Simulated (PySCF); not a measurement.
```xyz
7

C     0.6298    0.0452   -0.4002
C    -0.6421   -0.0760    0.3113
O     0.5784    0.0128    1.0055
H     0.9127    1.0074   -0.8476
H     1.0668   -0.8384   -0.8843
H    -1.1491   -1.0491    0.3546
H    -1.3047    0.7960    0.3921
```

Geometry: PBE0-D3(BJ)/def2-SVP.

The calculation used CAM-B3LYP/def2-SVPD, SCF density, gas phase (PySCF 2.14.0).

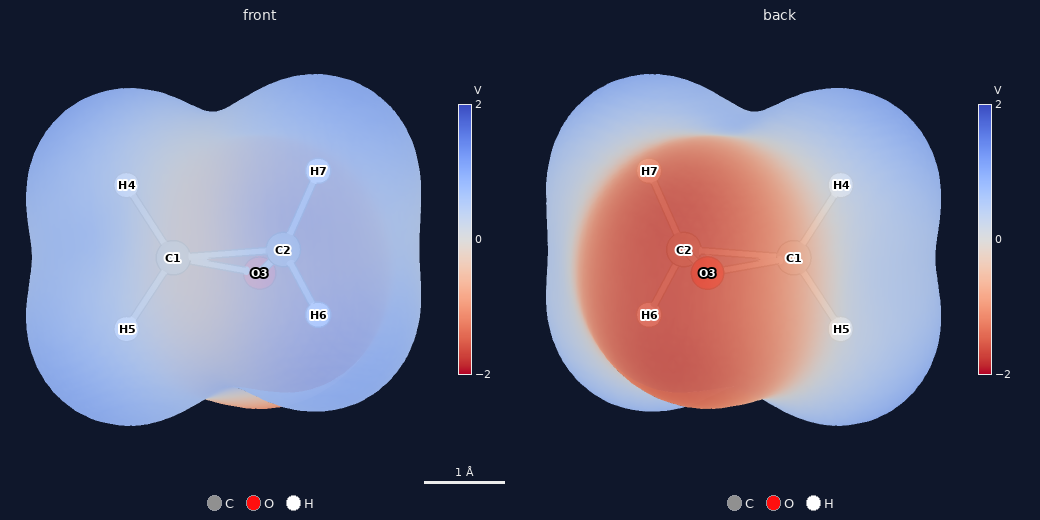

C2H4O. The molecular electrostatic potential painted on the density surface at 0.002 e/bohr³, seen from the front and from behind; red is negative and blue positive.

### Describe the electrostatic potential map.

The most negative region (about −1.6 V) lies over O3, the most positive (about +0.9 V) over H4, H5, H6 and H7. O3 is a likely acceptor of a hydrogen bond.

### How polar is the molecule by this calculation?

Its dipole moment is 1.96 D.

Time and hardware: the TDDFT CAM-B3LYP/def2-SVPD run behind this (7 atoms in its input) took 9.2 s on one thread of Arm Neoverse V2, with a peak memory of 0.42 GiB. The host was shared with other jobs, which can slow a run.
